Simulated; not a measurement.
**C$_{2}$H$_{7}$AlBF: molecular dynamics (part 1 of 5)**

- system: C$_{2}$H$_{7}$AlBF
- method: UKS B3LYP-D4/STO-3G

It belongs to a series of runs on one base structure; here: dynamics from the start. Figures and captions count atoms from 1; the log counts them from 0 in places.

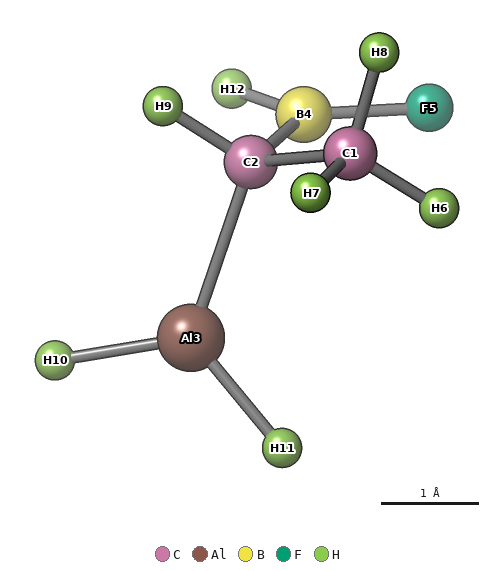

The input geometry (ball-and-stick view, seen at a tilt; atoms are numbered from 1 in the order of the input). Sticks mark near contacts. Bond lengths as drawn: Al–C 1.94 Å, Al–H 1.50 Å, B–C 1.56 Å, B–F 1.32 Å, B–H 1.18 Å, C–C 1.56 Å and C–H 1.10 Å.

### The input
```yaml
crystal:
  periodic: [false, false, false]
  atoms:
    - { symbol: C, position_ang: [-1.196818, 0.730188, -0.389724] }
    - { symbol: C, position_ang: [0.015175, -0.258457, -0.38722] }
    - { symbol: Al, position_ang: [0.16361, -1.20351, 1.295938] }
    - { symbol: B, position_ang: [1.400523, 0.410371, -0.636283] }
    - { symbol: F, position_ang: [1.594726, 1.701613, -0.438225] }
    - { symbol: H, position_ang: [-1.057154, 1.528914, 0.35621] }
    - { symbol: H, position_ang: [-2.149229, 0.224685, -0.157853] }
    - { symbol: H, position_ang: [-1.321137, 1.217494, -1.37113] }
    - { symbol: H, position_ang: [-0.13801, -1.046073, -1.144199] }
    - { symbol: H, position_ang: [0.679378, -2.611701, 1.303779] }
    - { symbol: H, position_ang: [-0.250183, -0.506445, 2.558132] }
    - { symbol: H, position_ang: [2.336219, -0.242281, -0.955424] }
magnetization:
  spin_polarized: true
basis:
  gaussian: { orbitals: STO-3G }
hamiltonian:
  xc: b3lyp
  dispersion: d4
md:
  timestep: 0.25
  n_steps: 148
  ensemble: nvt_nose_hoover
  temperature: 200.0
  initial_velocities: maxwell_boltzmann
  seed: 942895
  nose_hoover: { tau: 20.0, chain_length: 3 }
```

Run as:
```bash
dft run input.yaml --threads 1 --pin off --max-ram 2048MiB --backend cpu --events-out ev --progress --plain --runs-dir out
```

### Output
```
Engine: dft, aarch64-unknown-linux-gnu
Functional definition: B3LYP
  parameter a0 = 0.2
  parameter ax = 0.72
  parameter ac = 0.81
  exchange = (1 - a0 - ax)*slater_x + ax*b88_x + a0*exact_x
  correlation = (1 - ac)*vwn_rpa_c + ac*lyp_c
519 factors; integrals over basis functions are off by at most 1.6e-5 eV
mean field evaluation 1: about -12025.8633 eV, gradient 1.5e1 eV
mean field evaluation 2: about -12026.5363 eV, gradient 1.1e1 eV
mean field evaluation 4: about -12027.3116 eV, gradient 3.9e-1 eV
mean field evaluation 8: about -12027.2365 eV, gradient 7.5e-3 eV
mean field -12027.23654911 eV, -441.9927908261 hartree, gradient 3.3e-5 eV, S^2 0.000000; 0 other end points of the search recorded, 0 dependent functions left out
the calculation of the forces begins
reference -12027.23674418 eV, -441.9927979948 hartree; 23, 23 occupied and 13, 13 virtual orbitals, 519 factors
md step     0: t =     0.00 fs  T =   200.0 K  F+E_penalty+E_count = -12027.60450207 eV  E_kin = 0.258520 eV  conserved = -12027.34598208 eV  (23 SCF iters)
these checks for a lower state are left out or cut short: starts, cluster_reference, orbital_swaps, neighbouring_geometries, increment
519 factors; integrals over basis functions are off by at most 1.6e-5 eV
mean field evaluation 16: about -12027.2348 eV, gradient 1.9e-4 eV
mean field -12027.23483685 eV, -441.9927279017 hartree, gradient 1.4e-5 eV, S^2 0.000000; 0 other end points of the search recorded, 0 dependent functions left out
the calculation of the forces begins
reference -12027.23503184 eV, -441.9927350673 hartree; 23, 23 occupied and 13, 13 virtual orbitals, 519 factors
md step     1: t =     0.25 fs  T =   198.7 K  F+E_penalty+E_count = -12027.60281838 eV  E_kin = 0.256844 eV  conserved = -12027.34597472 eV  (21 SCF iters)
[... from here on the SCF iterations and repeated set-up lines of each step are left out, up to the last step ...]
md step     2: t =     0.50 fs  T =   195.0 K  F+E_penalty+E_count = -12027.59799366 eV  E_kin = 0.252040 eV  conserved = -12027.34595488 eV  (21 SCF iters)
md step     3: t =     0.75 fs  T =   189.1 K  F+E_penalty+E_count = -12027.59034088 eV  E_kin = 0.244420 eV  conserved = -12027.34592461 eV  (21 SCF iters)
md step     4: t =     1.00 fs  T =   181.4 K  F+E_penalty+E_count = -12027.58033961 eV  E_kin = 0.234463 eV  conserved = -12027.34588665 eV  (21 SCF iters)
md step     5: t =     1.25 fs  T =   172.3 K  F+E_penalty+E_count = -12027.56859276 eV  E_kin = 0.222772 eV  conserved = -12027.34584411 eV  (21 SCF iters)
md step     6: t =     1.50 fs  T =   162.5 K  F+E_penalty+E_count = -12027.55577667 eV  E_kin = 0.210022 eV  conserved = -12027.34579996 eV  (21 SCF iters)
md step     7: t =     1.75 fs  T =   152.3 K  F+E_penalty+E_count = -12027.54259038 eV  E_kin = 0.196910 eV  conserved = -12027.34575787 eV  (21 SCF iters)
md step     8: t =     2.00 fs  T =   142.4 K  F+E_penalty+E_count = -12027.52970397 eV  E_kin = 0.184106 eV  conserved = -12027.34572044 eV  (21 SCF iters)
md step     9: t =     2.25 fs  T =   133.2 K  F+E_penalty+E_count = -12027.51771423 eV  E_kin = 0.172204 eV  conserved = -12027.34569000 eV  (21 SCF iters)
md step    10: t =     2.50 fs  T =   125.1 K  F+E_penalty+E_count = -12027.50710645 eV  E_kin = 0.161690 eV  conserved = -12027.34566834 eV  (21 SCF iters)
md step    11: t =     2.75 fs  T =   118.3 K  F+E_penalty+E_count = -12027.49822553 eV  E_kin = 0.152906 eV  conserved = -12027.34565664 eV  (21 SCF iters)
md step    12: t =     3.00 fs  T =   113.0 K  F+E_penalty+E_count = -12027.49125747 eV  E_kin = 0.146040 eV  conserved = -12027.34565534 eV  (21 SCF iters)
md step    13: t =     3.25 fs  T =   109.2 K  F+E_penalty+E_count = -12027.48622207 eV  E_kin = 0.141113 eV  conserved = -12027.34566428 eV  (20 SCF iters)
md step    14: t =     3.50 fs  T =   106.7 K  F+E_penalty+E_count = -12027.48297674 eV  E_kin = 0.137983 eV  conserved = -12027.34568228 eV  (21 SCF iters)
md step    15: t =     3.75 fs  T =   105.5 K  F+E_penalty+E_count = -12027.48123273 eV  E_kin = 0.136364 eV  conserved = -12027.34570794 eV  (21 SCF iters)
md step    16: t =     4.00 fs  T =   105.1 K  F+E_penalty+E_count = -12027.48058068 eV  E_kin = 0.135852 eV  conserved = -12027.34573895 eV  (21 SCF iters)
md step    17: t =     4.25 fs  T =   105.2 K  F+E_penalty+E_count = -12027.48052677 eV  E_kin = 0.135955 eV  conserved = -12027.34577261 eV  (21 SCF iters)
md step    18: t =     4.50 fs  T =   105.3 K  F+E_penalty+E_count = -12027.48053600 eV  E_kin = 0.136143 eV  conserved = -12027.34580589 eV  (21 SCF iters)
md step    19: t =     4.75 fs  T =   105.1 K  F+E_penalty+E_count = -12027.48008060 eV  E_kin = 0.135891 eV  conserved = -12027.34583563 eV  (21 SCF iters)
md step    20: t =     5.00 fs  T =   104.2 K  F+E_penalty+E_count = -12027.47868999 eV  E_kin = 0.134729 eV  conserved = -12027.34585885 eV  (21 SCF iters)
md step    21: t =     5.25 fs  T =   102.3 K  F+E_penalty+E_count = -12027.47599821 eV  E_kin = 0.132293 eV  conserved = -12027.34587296 eV  (25 SCF iters)
md step    22: t =     5.50 fs  T =    99.3 K  F+E_penalty+E_count = -12027.47178431 eV  E_kin = 0.128360 eV  conserved = -12027.34587614 eV  (21 SCF iters)
md step    23: t =     5.75 fs  T =    95.1 K  F+E_penalty+E_count = -12027.46600080 eV  E_kin = 0.122879 eV  conserved = -12027.34586757 eV  (21 SCF iters)
md step    24: t =     6.00 fs  T =    89.7 K  F+E_penalty+E_count = -12027.45878619 eV  E_kin = 0.115985 eV  conserved = -12027.34584762 eV  (21 SCF iters)
md step    25: t =     6.25 fs  T =    83.5 K  F+E_penalty+E_count = -12027.45045833 eV  E_kin = 0.107989 eV  conserved = -12027.34581798 eV  (21 SCF iters)
md step    26: t =     6.50 fs  T =    76.9 K  F+E_penalty+E_count = -12027.44148743 eV  E_kin = 0.099354 eV  conserved = -12027.34578156 eV  (21 SCF iters)
md step    27: t =     6.75 fs  T =    70.1 K  F+E_penalty+E_count = -12027.43245007 eV  E_kin = 0.090649 eV  conserved = -12027.34574224 eV  (21 SCF iters)
md step    28: t =     7.00 fs  T =    63.8 K  F+E_penalty+E_count = -12027.42396816 eV  E_kin = 0.082492 eV  conserved = -12027.34570441 eV  (21 SCF iters)
md step    29: t =     7.25 fs  T =    58.4 K  F+E_penalty+E_count = -12027.41663989 eV  E_kin = 0.075474 eV  conserved = -12027.34567245 eV  (21 SCF iters)
md step    30: t =     7.50 fs  T =    54.2 K  F+E_penalty+E_count = -12027.41097100 eV  E_kin = 0.070102 eV  conserved = -12027.34565011 eV  (21 SCF iters)
md step    31: t =     7.75 fs  T =    51.6 K  F+E_penalty+E_count = -12027.40731586 eV  E_kin = 0.066732 eV  conserved = -12027.34563996 eV  (22 SCF iters)
md step    32: t =     8.00 fs  T =    50.7 K  F+E_penalty+E_count = -12027.40583684 eV  E_kin = 0.065532 eV  conserved = -12027.34564312 eV  (22 SCF iters)
md step    33: t =     8.25 fs  T =    51.4 K  F+E_penalty+E_count = -12027.40648717 eV  E_kin = 0.066465 eV  conserved = -12027.34565872 eV  (22 SCF iters)
md step    34: t =     8.50 fs  T =    53.6 K  F+E_penalty+E_count = -12027.40902102 eV  E_kin = 0.069296 eV  conserved = -12027.34568463 eV  (22 SCF iters)
md step    35: t =     8.75 fs  T =    57.0 K  F+E_penalty+E_count = -12027.41302703 eV  E_kin = 0.073628 eV  conserved = -12027.34571741 eV  (22 SCF iters)
md step    36: t =     9.00 fs  T =    61.1 K  F+E_penalty+E_count = -12027.41798116 eV  E_kin = 0.078948 eV  conserved = -12027.34575299 eV  (22 SCF iters)
md step    37: t =     9.25 fs  T =    65.5 K  F+E_penalty+E_count = -12027.42331015 eV  E_kin = 0.084693 eV  conserved = -12027.34578722 eV  (22 SCF iters)
md step    38: t =     9.50 fs  T =    69.9 K  F+E_penalty+E_count = -12027.42845661 eV  E_kin = 0.090313 eV  conserved = -12027.34581638 eV  (22 SCF iters)
md step    39: t =     9.75 fs  T =    73.7 K  F+E_penalty+E_count = -12027.43293754 eV  E_kin = 0.095326 eV  conserved = -12027.34583770 eV  (22 SCF iters)
md step    40: t =    10.00 fs  T =    76.9 K  F+E_penalty+E_count = -12027.43638929 eV  E_kin = 0.099368 eV  conserved = -12027.34584952 eV  (22 SCF iters)
md step    41: t =    10.25 fs  T =    79.1 K  F+E_penalty+E_count = -12027.43859541 eV  E_kin = 0.102218 eV  conserved = -12027.34585137 eV  (22 SCF iters)
md step    42: t =    10.50 fs  T =    80.3 K  F+E_penalty+E_count = -12027.43949617 eV  E_kin = 0.103808 eV  conserved = -12027.34584384 eV  (22 SCF iters)
md step    43: t =    10.75 fs  T =    80.6 K  F+E_penalty+E_count = -12027.43918117 eV  E_kin = 0.104218 eV  conserved = -12027.34582847 eV  (22 SCF iters)
md step    44: t =    11.00 fs  T =    80.2 K  F+E_penalty+E_count = -12027.43786753 eV  E_kin = 0.103657 eV  conserved = -12027.34580719 eV  (22 SCF iters)
md step    45: t =    11.25 fs  T =    79.2 K  F+E_penalty+E_count = -12027.43586894 eV  E_kin = 0.102430 eV  conserved = -12027.34578247 eV  (25 SCF iters)
md step    46: t =    11.50 fs  T =    78.1 K  F+E_penalty+E_count = -12027.43355822 eV  E_kin = 0.100904 eV  conserved = -12027.34575676 eV  (22 SCF iters)
md step    47: t =    11.75 fs  T =    77.0 K  F+E_penalty+E_count = -12027.43132855 eV  E_kin = 0.099467 eV  conserved = -12027.34573240 eV  (22 SCF iters)
md step    48: t =    12.00 fs  T =    76.2 K  F+E_penalty+E_count = -12027.42955623 eV  E_kin = 0.098496 eV  conserved = -12027.34571141 eV  (22 SCF iters)
md step    49: t =    12.25 fs  T =    76.1 K  F+E_penalty+E_count = -12027.42856766 eV  E_kin = 0.098320 eV  conserved = -12027.34569544 eV  (22 SCF iters)
md step    50: t =    12.50 fs  T =    76.7 K  F+E_penalty+E_count = -12027.42861227 eV  E_kin = 0.099195 eV  conserved = -12027.34568564 eV  (22 SCF iters)
md step    51: t =    12.75 fs  T =    78.4 K  F+E_penalty+E_count = -12027.42984268 eV  E_kin = 0.101281 eV  conserved = -12027.34568269 eV  (22 SCF iters)
md step    52: t =    13.00 fs  T =    80.9 K  F+E_penalty+E_count = -12027.43230272 eV  E_kin = 0.104634 eV  conserved = -12027.34568675 eV  (21 SCF iters)
md step    53: t =    13.25 fs  T =    84.5 K  F+E_penalty+E_count = -12027.43592361 eV  E_kin = 0.109196 eV  conserved = -12027.34569749 eV  (22 SCF iters)
md step    54: t =    13.50 fs  T =    88.8 K  F+E_penalty+E_count = -12027.44052840 eV  E_kin = 0.114802 eV  conserved = -12027.34571408 eV  (21 SCF iters)
md step    55: t =    13.75 fs  T =    93.8 K  F+E_penalty+E_count = -12027.44584452 eV  E_kin = 0.121190 eV  conserved = -12027.34573519 eV  (21 SCF iters)
md step    56: t =    14.00 fs  T =    99.0 K  F+E_penalty+E_count = -12027.45152405 eV  E_kin = 0.128019 eV  conserved = -12027.34575912 eV  (21 SCF iters)
md step    57: t =    14.25 fs  T =   104.4 K  F+E_penalty+E_count = -12027.45717104 eV  E_kin = 0.134899 eV  conserved = -12027.34578377 eV  (22 SCF iters)
md step    58: t =    14.50 fs  T =   109.4 K  F+E_penalty+E_count = -12027.46237498 eV  E_kin = 0.141420 eV  conserved = -12027.34580708 eV  (22 SCF iters)
md step    59: t =    14.75 fs  T =   113.9 K  F+E_penalty+E_count = -12027.46674724 eV  E_kin = 0.147191 eV  conserved = -12027.34582608 eV  (22 SCF iters)
md step    60: t =    15.00 fs  T =   117.5 K  F+E_penalty+E_count = -12027.46996183 eV  E_kin = 0.151877 eV  conserved = -12027.34583874 eV  (22 SCF iters)
md step    61: t =    15.25 fs  T =   120.1 K  F+E_penalty+E_count = -12027.47179197 eV  E_kin = 0.155242 eV  conserved = -12027.34584304 eV  (22 SCF iters)
md step    62: t =    15.50 fs  T =   121.6 K  F+E_penalty+E_count = -12027.47214281 eV  E_kin = 0.157178 eV  conserved = -12027.34583760 eV  (22 SCF iters)
md step    63: t =    15.75 fs  T =   122.0 K  F+E_penalty+E_count = -12027.47107383 eV  E_kin = 0.157728 eV  conserved = -12027.34582195 eV  (22 SCF iters)
md step    64: t =    16.00 fs  T =   121.5 K  F+E_penalty+E_count = -12027.46880737 eV  E_kin = 0.157100 eV  conserved = -12027.34579670 eV  (22 SCF iters)
md step    65: t =    16.25 fs  T =   120.4 K  F+E_penalty+E_count = -12027.46571929 eV  E_kin = 0.155657 eV  conserved = -12027.34576373 eV  (22 SCF iters)
md step    66: t =    16.50 fs  T =   119.1 K  F+E_penalty+E_count = -12027.46231021 eV  E_kin = 0.153890 eV  conserved = -12027.34572612 eV  (22 SCF iters)
md step    67: t =    16.75 fs  T =   117.9 K  F+E_penalty+E_count = -12027.45915752 eV  E_kin = 0.152370 eV  conserved = -12027.34568790 eV  (22 SCF iters)
md step    68: t =    17.00 fs  T =   117.4 K  F+E_penalty+E_count = -12027.45685213 eV  E_kin = 0.151689 eV  conserved = -12027.34565379 eV  (25 SCF iters)
md step    69: t =    17.25 fs  T =   117.9 K  F+E_penalty+E_count = -12027.45592564 eV  E_kin = 0.152384 eV  conserved = -12027.34562807 eV  (21 SCF iters)
md step    70: t =    17.50 fs  T =   119.8 K  F+E_penalty+E_count = -12027.45677920 eV  E_kin = 0.154866 eV  conserved = -12027.34561468 eV  (21 SCF iters)
md step    71: t =    17.75 fs  T =   123.3 K  F+E_penalty+E_count = -12027.45962191 eV  E_kin = 0.159363 eV  conserved = -12027.34561608 eV  (21 SCF iters)
md step    72: t =    18.00 fs  T =   128.3 K  F+E_penalty+E_count = -12027.46443044 eV  E_kin = 0.165867 eV  conserved = -12027.34563291 eV  (21 SCF iters)
md step    73: t =    18.25 fs  T =   134.7 K  F+E_penalty+E_count = -12027.47093662 eV  E_kin = 0.174131 eV  conserved = -12027.34566382 eV  (21 SCF iters)
md step    74: t =    18.50 fs  T =   142.1 K  F+E_penalty+E_count = -12027.47864606 eV  E_kin = 0.183674 eV  conserved = -12027.34570558 eV  (22 SCF iters)
md step    75: t =    18.75 fs  T =   150.0 K  F+E_penalty+E_count = -12027.48688614 eV  E_kin = 0.193836 eV  conserved = -12027.34575350 eV  (21 SCF iters)
md step    76: t =    19.00 fs  T =   157.7 K  F+E_penalty+E_count = -12027.49487708 eV  E_kin = 0.203838 eV  conserved = -12027.34580223 eV  (21 SCF iters)
md step    77: t =    19.25 fs  T =   164.7 K  F+E_penalty+E_count = -12027.50181603 eV  E_kin = 0.212872 eV  conserved = -12027.34584664 eV  (21 SCF iters)
md step    78: t =    19.50 fs  T =   170.3 K  F+E_penalty+E_count = -12027.50696163 eV  E_kin = 0.220183 eV  conserved = -12027.34588153 eV  (22 SCF iters)
md step    79: t =    19.75 fs  T =   174.2 K  F+E_penalty+E_count = -12027.50971179 eV  E_kin = 0.225147 eV  conserved = -12027.34590356 eV  (22 SCF iters)
md step    80: t =    20.00 fs  T =   175.9 K  F+E_penalty+E_count = -12027.50966147 eV  E_kin = 0.227330 eV  conserved = -12027.34591064 eV  (22 SCF iters)
md step    81: t =    20.25 fs  T =   175.3 K  F+E_penalty+E_count = -12027.50663884 eV  E_kin = 0.226531 eV  conserved = -12027.34590252 eV  (22 SCF iters)
md step    82: t =    20.50 fs  T =   172.4 K  F+E_penalty+E_count = -12027.50071557 eV  E_kin = 0.222791 eV  conserved = -12027.34587980 eV  (22 SCF iters)
md step    83: t =    20.75 fs  T =   167.4 K  F+E_penalty+E_count = -12027.49219584 eV  E_kin = 0.216387 eV  conserved = -12027.34584486 eV  (22 SCF iters)
md step    84: t =    21.00 fs  T =   160.8 K  F+E_penalty+E_count = -12027.48158375 eV  E_kin = 0.207798 eV  conserved = -12027.34580052 eV  (22 SCF iters)
md step    85: t =    21.25 fs  T =   152.9 K  F+E_penalty+E_count = -12027.46953824 eV  E_kin = 0.197667 eV  conserved = -12027.34575074 eV  (22 SCF iters)
md step    86: t =    21.50 fs  T =   144.5 K  F+E_penalty+E_count = -12027.45681662 eV  E_kin = 0.186741 eV  conserved = -12027.34569904 eV  (21 SCF iters)
md step    87: t =    21.75 fs  T =   136.0 K  F+E_penalty+E_count = -12027.44421613 eV  E_kin = 0.175815 eV  conserved = -12027.34564884 eV  (21 SCF iters)
md step    88: t =    22.00 fs  T =   128.2 K  F+E_penalty+E_count = -12027.43251602 eV  E_kin = 0.165671 eV  conserved = -12027.34560405 eV  (21 SCF iters)
md step    89: t =    22.25 fs  T =   121.5 K  F+E_penalty+E_count = -12027.42242158 eV  E_kin = 0.157026 eV  conserved = -12027.34556723 eV  (21 SCF iters)
md step    90: t =    22.50 fs  T =   116.4 K  F+E_penalty+E_count = -12027.41451794 eV  E_kin = 0.150481 eV  conserved = -12027.34554066 eV  (21 SCF iters)
md step    91: t =    22.75 fs  T =   113.3 K  F+E_penalty+E_count = -12027.40923155 eV  E_kin = 0.146484 eV  conserved = -12027.34552590 eV  (20 SCF iters)
md step    92: t =    23.00 fs  T =   112.4 K  F+E_penalty+E_count = -12027.40680280 eV  E_kin = 0.145298 eV  conserved = -12027.34552376 eV  (24 SCF iters)
md step    93: t =    23.25 fs  T =   113.7 K  F+E_penalty+E_count = -12027.40727087 eV  E_kin = 0.146985 eV  conserved = -12027.34553445 eV  (21 SCF iters)
md step    94: t =    23.50 fs  T =   117.1 K  F+E_penalty+E_count = -12027.41047069 eV  E_kin = 0.151406 eV  conserved = -12027.34555715 eV  (21 SCF iters)
md step    95: t =    23.75 fs  T =   122.4 K  F+E_penalty+E_count = -12027.41604367 eV  E_kin = 0.158221 eV  conserved = -12027.34559008 eV  (22 SCF iters)
md step    96: t =    24.00 fs  T =   129.1 K  F+E_penalty+E_count = -12027.42346263 eV  E_kin = 0.166921 eV  conserved = -12027.34563135 eV  (22 SCF iters)
md step    97: t =    24.25 fs  T =   136.8 K  F+E_penalty+E_count = -12027.43206719 eV  E_kin = 0.176858 eV  conserved = -12027.34567771 eV  (22 SCF iters)
md step    98: t =    24.50 fs  T =   144.9 K  F+E_penalty+E_count = -12027.44111310 eV  E_kin = 0.187294 eV  conserved = -12027.34572555 eV  (22 SCF iters)
md step    99: t =    24.75 fs  T =   152.8 K  F+E_penalty+E_count = -12027.44982955 eV  E_kin = 0.197457 eV  conserved = -12027.34577092 eV  (22 SCF iters)
```

The B3LYP-D4/STO-3G dynamics run behind this (12 atoms in its input) took 8.3 min on one thread of Arm Neoverse V1, with a peak memory of 0.13 GiB. The host was shared, so the time is rough. The program was a development build.
